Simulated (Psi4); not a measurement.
CH3InN (charge −1): property calculation

The run: property calculation of CH3InN, charge −1, SMILES [H][In-]([H])([H])[C]#N. Method and program: MN15/def2-TZVP, RKS (Psi4 1.11).

The geometry comes from this level: GFN1-xTB.

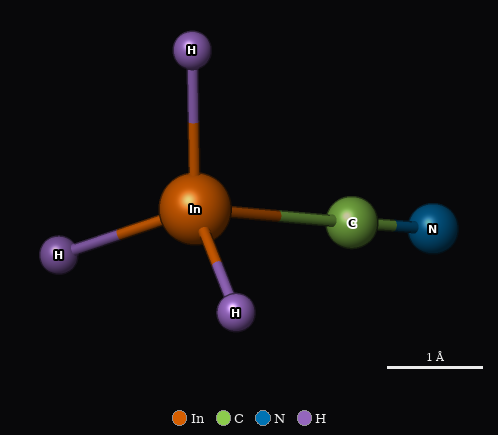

*The input geometry (ball-and-stick view, seen at a tilt). Sticks mark near contacts.*

Bond lengths as drawn: C–In 2.22 Å, C–N 1.16 Å and H–In 1.74 Å.

Input file (job.in)
```
memory 1600 MB

molecule {
  -1 1
  In    -0.009600    -0.004360    -0.701830
  C      0.018130     0.016100     1.519490
  N      0.040890     0.017280     2.678670
  H      1.661990    -0.004740    -1.184060
  H     -0.861380     1.439180    -1.171740
  H     -0.850030    -1.463460    -1.140530
  units angstrom
  symmetry c1
}

set {
  puream               true
  scf_type             cd
  dft_radial_points    99
  dft_spherical_points 590
  cholesky_tolerance   0.001
}

energy_value, wavefunction = energy("mn15/def2-TZVP", return_wfn=True)
oeprop(wavefunction, "DIPOLE", "QUADRUPOLE", "MULLIKEN_CHARGES", "LOWDIN_CHARGES")
print_variables()
```

Run on 1 thread of Intel Xeon (Sapphire Rapids), 64 GiB of memory available, shared host.

Command:
```bash
psi4 job.in job.out -n 1
```

Log
```
Psi4 1.11 release

   => Loading Basis Set <=

    Name: DEF2-TZVP
    Role: ORBITAL
    Keyword: BASIS

    !!!  WARNING: ECP capability is in beta. Please check occupations closely.  !!!

         ---------------------------------------------------------
                                   SCF
                              RKS Reference
                        1 Threads,   1525 MiB Core
         ---------------------------------------------------------

  ==> Geometry <==

    Molecular point group: c1
    Full point group: C1

    Geometry (in Angstrom), charge = -1, multiplicity = 1:

       Center              X                  Y                   Z               Mass
    ------------   -----------------  -----------------  -----------------  -----------------
         IN          -0.007079766727    -0.003699577624    -0.504351368747   114.903878776000
         C            0.020650233273     0.016760422376     1.716968631253    12.000000000000
         N            0.043410233273     0.017940422376     2.876148631253    14.003074004430
         H            1.664510233273    -0.004079577624    -0.986581368747     1.007825032230
         H           -0.858859766727     1.439840422376    -0.974261368747     1.007825032230
         H           -0.847509766727    -1.462799577624    -0.943051368747     1.007825032230

  Running in c1 symmetry.

  Rotational constants: A =      1.98181  B =      0.08988  C =      0.08987 [cm^-1]
  Rotational constants: A =  59413.21767  B =   2694.40762  C =   2694.18764 [MHz]
  Nuclear repulsion =   97.552920354073265

  Charge       = -1
  Multiplicity = 1
  Electrons    = 38
  Nalpha       = 19
  Nbeta        = 19

  ==> Algorithm <==

  SCF Algorithm Type is CD.
  DIIS enabled.
  MOM disabled.
  Fractional occupation disabled.
  Guess Type is SAD.
  Energy threshold   = 1.00e-06
  Density threshold  = 1.00e-06
  Integral threshold = 1.00e-12

  ==> Primary Basis <==

  Basis Set: DEF2-TZVP
    Blend: DEF2-TZVP
    Number of shells: 50
    Number of basis functions: 130
    Number of Cartesian functions: 149
    Spherical Harmonics?: true
    Max angular momentum: 3

  Core potential: DEF2-TZVP
    Number of shells: 4
    Number of ECP primitives: 18
    Number of ECP core electrons: 28
    Max angular momentum: 3

  ==> DFT Potential <==

   => LibXC <=

    Version 7.1.2

   => Composite Functional: MN15 <=

   MN15 Hybrid Meta-GGA Exchange-Correlation Functional

    Deriv               =              1
    GGA                 =           TRUE
    Meta                =           TRUE

    Exchange Hybrid     =           TRUE
    MP2 Hybrid          =          FALSE

   => Exchange Functionals <=

    1.0000   XC_HYB_MGGA_X_MN15

   => Exact (HF) Exchange <=

    0.4400               HF

   => Correlation Functionals <=

    1.0000   XC_MGGA_C_MN15

   => LibXC Density Thresholds  <==

    XC_MGGA_C_MN15:  1.00E-15
    XC_HYB_MGGA_X_MN15:  1.00E-15

   => Molecular Quadrature <=

    Radial Scheme          =       TREUTLER
    Pruning Scheme         =           NONE
    Nuclear Scheme         =       TREUTLER

    Blocking Scheme        =         OCTREE
    BS radius alpha        =              1
    Pruning alpha          =              1
    Radial Points          =             99
    Spherical Points       =            590
    Total Points           =         337162
    Total Blocks           =           2537
    Max Points             =            256
    Max Functions          =            129
    Weights Tolerance      =       1.00E-15

  ==> Integral Setup <==

RuntimeError:
Fatal Error: Disk algorithm for CD JK not implemented.

Printing out the relevant lines from the Psithon --> Python processed input file:
    core.set_global_option("PUREAM", "true")
    core.set_global_option("SCF_TYPE", "cd")
    core.set_global_option("DFT_RADIAL_POINTS", 99)
    core.set_global_option("DFT_SPHERICAL_POINTS", 590)
    core.set_global_option("CHOLESKY_TOLERANCE", 0.001)
--> energy_value, wavefunction = energy("mn15/def2-TZVP", return_wfn=True)
    oeprop(wavefunction, "DIPOLE", "QUADRUPOLE", "MULLIKEN_CHARGES", "LOWDIN_CHARGES")
    print_variables()

!----------------------------------------------------------------------------------!
!                                                                                  !
! Fatal Error: Disk algorithm for CD JK not implemented.                           !
!                                                                                  !
!----------------------------------------------------------------------------------!

    Psi4 run time: 0:00:00.49
```

What the run reported

- outcome: refused by the program

What went wrong

The program refused the input: “Fatal Error: Disk algorithm for CD JK not implemented.”

Run time: the Psi4 run behind this (6 atoms in its input) lasted 1.4 s of wall time on one thread of Intel Xeon Platinum 8488C (Sapphire Rapids). The machine was shared with other jobs, which can slow a run.
